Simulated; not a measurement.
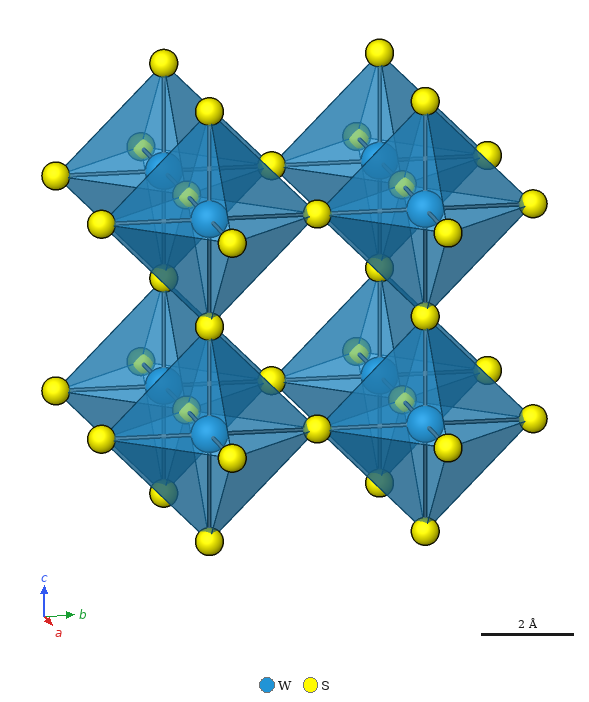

Figure 1. The input geometry (polyhedral view of the cell of the calculation, seen slightly off an axis; polyhedra are completed across the faces of the cell). An atom can appear more than once, as a periodic image.

## Run report: WS3, single-point calculation

The run: single-point calculation of WS3 (Pm-3m, 4 atoms in the cell). Method and program: DFT PBE, scalar-relativistic, plane waves, PAW, spin-polarised.

### Input
```yaml
crystal:
  lattice:
    - [4.795817985, 0.0, 0.0]
    - [0.0, 4.795817985, 0.0]
    - [0.0, 0.0, 4.795817985]
  atoms:
    - { symbol: W, position: [0.0, 0.0, 0.0] }
    - { symbol: S, position: [0.0, 0.0, 0.5] }
    - { symbol: S, position: [0.0, 0.5, 0.0] }
    - { symbol: S, position: [0.5, 0.0, 0.0] }
basis:
  ecutwfc: 420
kpoints:
  mp_grid: { grid: [4, 4, 4] }
hamiltonian:
  xc: pbe
scf:
  occupations: { method: gaussian, width: 0.1 }
  lower_state_search: "off"
output:
  forces: true
  stress: true
  eigenvalues: true
  populations: true
magnetization:
  spin_polarized: true
```

Run on 4 threads of Oxide Virtual Turin-like (Zen 5), 32 GiB of memory available, shared host.

Command:
```bash
dft run input.yaml --threads 4 --pin off --max-ram 12288MiB --backend cpu --events-out ev --progress --plain --runs-dir out
```

### The program's output
```
band count auto-derived: 22 (N_el = 32.0; filled up to band 16; 20 by the electrons, moments and atoms)
Engine: dft, x86_64-unknown-linux-gnu
Pseudopotentials: kind: paw
Pseudopotential: W, paw, valence charge 14, recommended cutoff 420 eV (normal), W.paw
Pseudopotential: S, paw, valence charge 6, recommended cutoff 420 eV (normal), S.paw
Functional definition: PBE
  parameter kappa = 0.804
  parameter beta = 0.06672455060314922
  exchange = pbe_x(kappa = kappa, mu = beta*pi^2/3)
  correlation = pbe_c(beta = beta)
Crystal: 4 atoms, lattice volume = 110.303 Å³
Basis set: ecut = 420 eV, 2109 PW (Γ), exchange–correlation on 72×72×72 points (8 copies of the dense FFT grid, shifted against one another)
Bands: 22, of which v1, the nominal top of the filled ones, is band 16 counted from 1 (15 counted from 0)
Symmetry: 48 space group operations
Space group: Pm-3m (ITA 221), of the structure as read, at distance tolerance 4.8e-5 Å
k-points: 10 of 64
Non-local potential: W, projectors of the file, l = 0: 3, l = 1: 2, l = 2: 2, l = 3: 1
Non-local potential: S, projectors of the file, l = 0: 2, l = 1: 2, l = 2: 2
PAW form: soft (Blöchl's): semilocal exchange-correlation on the pseudo side does not see the compensation charge
PAW one-centre angular grid: W, 590 points (default); XC on 64 Gauss nodes
PAW one-centre angular grid: S, 110 points (default); XC on 64 Gauss nodes
Initial density: superposition of atomic densities (chi_scale 0.1, normalization cell, long waves kept (reshape's long-wave potential 0.00 eV rms))
Initial wavefunctions: pseudopotential atomic-orbital guess
Functional: x = pbe(κ = 0.804, μ = 0.2195149727645171), c = pbe(β = 0.06672455060314922)
SCF iter   1: F=—  HF=-13091.684877 eV  |F-HF|=—  |Δ(HF+E_count)|=         —  Δρ=2.21e-2 (↑2.21e-2 ↓2.21e-2)  dr2=3.50e0  dr2_m=0.00e0  M=0.000 μB ∫|m|=0.000 μB  β_m=0.30  ethr=3.10e-3  ⟨swp⟩=5.9  Hψ=1125  notcnv=0
preconditioner: auto → Resta (q_TF=auto, 2.220 Å⁻¹)  ε∞=5.1  [insulator: Δε(μ)=0.544 eV  Ē_g=8.519 eV  σ=0.100 eV  W_gap=1.00  n_scr=18 (ndim 8)  ℏωp=17.3 eV  f_vac=0.130  D(μ)=0.00/eV (n_scr^D=0)  ε∞_Penn≈5.1]
spin=Collinear: Resta preconditioning applied to the charge; magnetization (m = ρ↑ − ρ↓) channel mixes plain (no charge-response kernel on spin).
SCF iter   2: F=—  HF=-13087.301675 eV  |F-HF|=—  |Δ(HF+E_count)|=    4.38e0  Δρ=4.21e-2 (↑4.21e-2 ↓3.85e-2)  dr2=3.24e0  dr2_m=1.34e0  M=4.611 μB ∫|m|=4.613 μB  ethr=3.10e-3  ⟨swp⟩=3.1  Hψ=467  notcnv=0  defer=8
Mixer restart at iter 2: flushing history
SCF iter   3: F=—  HF=-13090.027602 eV  |F-HF|=—  |Δ(HF+E_count)|=         —  Δρ=3.17e-2 (↑3.17e-2 ↓2.96e-2)  dr2=2.95e-1  dr2_m=8.65e-1  M=0.810 μB ∫|m|=0.889 μB  β_m=0.30  ethr=3.10e-3  ⟨swp⟩=4.2  Hψ=1077  notcnv=0  defer=22
preconditioner: auto → Kerker (q_TF=auto, 2.220 Å⁻¹)  [metal: Δε(μ)=0.028 eV  Ē_g=8.178 eV  σ=0.100 eV  W_gap=0.16  n_scr=18 (ndim 8)  ℏωp=17.3 eV  f_vac=0.137  D(μ)=6.58/eV (n_scr^D=80)]
spin=Collinear: Kerker preconditioning applied to the charge; magnetization (m = ρ↑ − ρ↓) channel mixes plain (no charge-response kernel on spin).
SCF iter   4: F=—  HF=-13090.408502 eV  |F-HF|=—  |Δ(HF+E_count)|=   3.81e-1  Δρ=2.59e-2 (↑2.59e-2 ↓2.39e-2)  dr2=1.84e-1  dr2_m=5.79e-1  M=0.384 μB ∫|m|=0.536 μB  β_m=0.55  ethr=9.21e-4  ⟨swp⟩=1.5  Hψ=586  notcnv=0  defer=25
SCF iter   5: F=—  HF=-13091.056728 eV  |F-HF|=—  |Δ(HF+E_count)|=   6.48e-1  Δρ=8.95e-3 (↑8.95e-3 ↓5.22e-3)  dr2=4.95e-1  dr2_m=8.20e-3  M=0.000 μB ∫|m|=0.125 μB  β_m=0.48  ethr=5.76e-4  ⟨swp⟩=3.0  Hψ=871  notcnv=0  defer=25
SCF iter   6: F=—  HF=-13090.988142 eV  |F-HF|=—  |Δ(HF+E_count)|=   6.86e-2  Δρ=7.51e-3 (↑7.51e-3 ↓4.32e-3)  dr2=1.40e-1  dr2_m=2.54e-2  M=-0.000 μB ∫|m|=0.125 μB  β_m=0.66  ethr=5.76e-4  ⟨swp⟩=1.6  Hψ=611  notcnv=0  defer=18
SCF iter   7: F=—  HF=-13090.988772 eV  |F-HF|=—  |Δ(HF+E_count)|=   6.30e-4  Δρ=1.80e-3 (↑1.41e-3 ↓1.80e-3)  dr2=7.09e-3  dr2_m=2.18e-3  M=0.000 μB ∫|m|=0.094 μB  β_m=0.83  ethr=4.39e-4  ⟨swp⟩=2.0  Hψ=608  notcnv=0  defer=17
Mixer restart at iter 7: flushing history
SCF iter   8: F=—  HF=-13090.995250 eV  |F-HF|=—  |Δ(HF+E_count)|=         —  Δρ=9.72e-4 (↑9.72e-4 ↓9.72e-4)  dr2=8.65e-3  dr2_m=0.00e0  M=0.000 μB ∫|m|=0.000 μB  β_m=0.83  ethr=2.22e-5  ⟨swp⟩=6.7  Hψ=774  notcnv=0  defer=12
SCF iter   9: F=—  HF=-13090.995965 eV  |F-HF|=—  |Δ(HF+E_count)|=   7.15e-4  Δρ=9.07e-4 (↑9.07e-4 ↓9.07e-4)  dr2=8.27e-3  dr2_m=0.00e0  M=0.000 μB ∫|m|=0.000 μB  β_m=0.63  ethr=2.22e-5  ⟨swp⟩=2.3  Hψ=394  notcnv=0  defer=12
SCF iter  10: F=—  HF=-13090.994803 eV  |F-HF|=—  |Δ(HF+E_count)|=   1.16e-3  Δρ=1.30e-4 (↑1.30e-4 ↓1.30e-4)  dr2=1.98e-4  dr2_m=0.00e0  M=0.000 μB ∫|m|=0.000 μB  β_m=0.82  ethr=2.22e-5  ⟨swp⟩=2.2  Hψ=250  notcnv=0  defer=12
SCF iter  11: F=—  HF=-13090.995271 eV  |F-HF|=—  |Δ(HF+E_count)|=   4.68e-4  Δρ=4.24e-5 (↑4.24e-5 ↓4.24e-5)  dr2=3.22e-5  dr2_m=0.00e0  M=0.000 μB ∫|m|=0.000 μB  β_m=0.91  ethr=6.19e-7  ⟨swp⟩=2.1  Hψ=305  notcnv=0  defer=12
SCF iter  12: F=—  HF=-13090.995231 eV  |F-HF|=—  |Δ(HF+E_count)|=   3.98e-5  Δρ=1.30e-5 (↑1.30e-5 ↓1.30e-5)  dr2=1.06e-6  dr2_m=0.00e0  M=0.000 μB ∫|m|=0.000 μB  β_m=0.95  ethr=1.01e-7  ⟨swp⟩=2.2  Hψ=290  notcnv=0  defer=12
SCF iter  13: F=-13090.995231 eV  HF=-13090.995231 eV  |F-HF|=4.69e-8  |Δ(HF+E_count)|=   1.69e-7  Δρ=2.85e-6 (↑2.85e-6 ↓2.85e-6)  dr2=9.20e-8  dr2_m=0.00e0  M=0.000 μB ∫|m|=0.000 μB  ethr=3.13e-10  ⟨swp⟩=8.3  Hψ=1070  notcnv=0
SCF 1 converged in 13 iterations: F = -13090.995231 eV  dr2 = 9.20e-8
  greatest PAW one-centre occupation: 1.000 electrons in one spin orbital (limit 2), on the W atom at site 0 (counted from 0), in its partial waves of l = 0
```

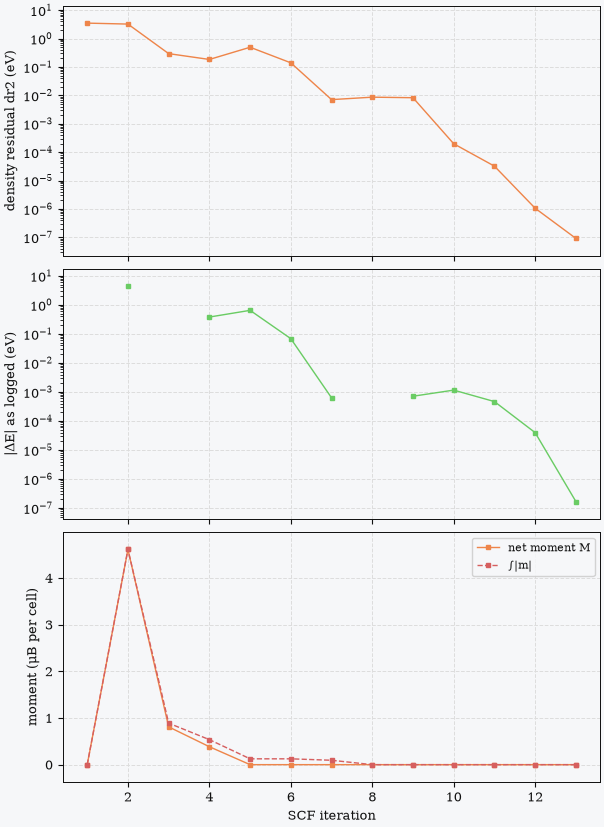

Figure 2. Convergence of the self-consistent field: density residual dr2, size of the energy change and magnetic moment against the SCF iteration. The residual comes down, with one marked jump up, by a factor of about 2.5, at step 5. The net moment starts and ends at 0.0 μB per cell, with excursions between 0.0 and 4.6 on the way, and ∫|m| falls to zero.

```
SCF converged after 13 iterations
Magnetization: 0.0000 μB (16.0000 up, 16.0000 down)
Absolute magnetization: 0.0000 μB (∫|ρ↑−ρ↓|)
Spin contamination: 0.0000 ħ² per cell (⟨S²⟩ above its minimum at these occupations)
Per-site moments (μB) at R_I (Å): [(0.0, 0.9891374594062501), (0.0, 0.9891374594062501), (0.0, 0.9891374594062501), (0.0, 0.9891374594062501)]
Free energy (F): -13090.995231 eV
Harris-Foulkes:  -13090.995231 eV  (|F-HF|=4.69e-8)
Internal energy: -13090.995228 eV  (E = F + TS)
E sigma→0 (E₀):  -13090.995230 eV
Entropy (-TS):   -0.000003 eV (-0.001 meV/atom)
Fermi energy:    4.459225 eV
--- Per-component energies (eV) ---
  E_band       = -373.180826
  E_kinetic    = 760.820767
  E_local      = -2343.014350  (includes V_loc(G=0)·N_el)
  E_nonlocal   = 84.101862
  E_hartree    = 878.782888
  E_xc         = -552.866822
  E_vxc        = -493.775070  (∫ρ·V_xc dr)
  E_paw        = -10362.432335  (= ΣΔE_a)
  E_vpaw       = -138.864914  (= ΣTr[D̂ρ^β])
  E_aug_tail   = -0.000066  (compensation charges beyond the density's cutoff)
  E_ewald      = -1556.387171
  E_smearing   = -0.000003  (= −TS)
  E_closure    = 0.000000  (closes the sum)
  Σ components = -13090.995231   (vs F -13090.995231, Δ=0.00e0)
--- Forces (eV/Å), atoms counted from 1 ---
  atom   1  W     -0.00000000     0.00000000     0.00000000
  atom   2  S      0.00000000     0.00000000     0.00000000
  atom   3  S      0.00000000     0.00000000    -0.00000000
  atom   4  S      0.00000000    -0.00000000     0.00000000
  max |Σ_I F_I| component: 3.91e-30 eV/Å
--- Stress (GPa, compression-positive) ---
       -5.940727       0.000000       0.000000
        0.000000      -5.940727       0.000000
        0.000000       0.000000      -5.940727
  P = ⅓ Tr σ = -5.9407 GPa (-59.407 kbar)
--- Band table (eV; the first three rows and the last of 20) ---
  k-point 0 ↑: bands = ["-70.9391", "-35.0960", "-35.0960", "-35.0960", "-9.1267", "-7.7252", "-7.7252", "0.6530", "0.6530", "0.6530", "3.0736", "3.0736", "3.0736", "3.4699", "3.4699", "3.4699", "3.9188", "3.9188", "3.9188", "5.2726", "5.2726", "7.9618"]
  k-point 1 ↑: bands = ["-70.9391", "-35.0982", "-35.0960", "-35.0960", "-8.9242", "-7.7157", "-7.6614", "-0.4243", "0.7571", "0.7571", "1.9551", "1.9551", "2.7567", "3.0880", "3.2939", "3.7464", "3.7464", "5.1228", "5.1228", "5.2818", "6.5111", "9.4812"]
  k-point 2 ↑: bands = ["-70.9391", "-35.1004", "-35.0959", "-35.0959", "-8.7136", "-7.7061", "-7.5674", "-1.3960", "1.0586", "1.0586", "1.2271", "1.2271", "2.3236", "3.1025", "3.1315", "3.7657", "3.7657", "5.2896", "6.0991", "6.0991", "6.7514", "11.4683"]
  k-point 9 ↓: bands = ["-70.9390", "-35.1002", "-35.1002", "-35.1002", "-7.4866", "-7.4866", "-7.4866", "-2.5204", "-0.9436", "-0.9436", "-0.0012", "-0.0012", "-0.0012", "4.7640", "4.7640", "4.7640", "6.4159", "6.4159", "6.4159", "9.5278", "11.2859", "11.2859"]
--- Löwdin populations: 4 sites ---
  site symbol       q [e]    m [muB]
     0      W     13.2874     0.0000
     1      S      6.1787     0.0000
     2      S      6.1787     0.0000
     3      S      6.1787     0.0000
  spilling = 0.005512 (of n_electrons = 32.000000)
```

### Results in brief

```json
{"quantity": "outcome", "value": "converged"}
{"quantity": "space group (tolerance 0.01 Å)", "value": "Pm-3m (221)"}
{"quantity": "electrons treated", "value": "32"}
{"quantity": "free energy", "value": "−13090.9952 eV"}
{"quantity": "Fermi energy", "value": "4.459 eV"}
{"quantity": "gap on the k-point mesh", "value": "none (metallic)"}
{"quantity": "net moment of the cell", "value": "0.00 μB"}
{"quantity": "integrated absolute moment", "value": "0.00 μB"}
{"quantity": "pressure", "value": "−5.94 GPa"}
{"quantity": "largest force (length of the vector)", "value": "under 0.001 eV/Å"}
{"quantity": "wall time", "value": "1.3 s (CPU time 3.5 s)"}
{"quantity": "peak memory", "value": "0.43 GiB"}
```

The program warns: spin is on but no starting moments are given. Spin–orbit coupling is left out, which matters for W. The cell is under a tension of 5.9 GPa at this level, so it is not at its equilibrium volume.
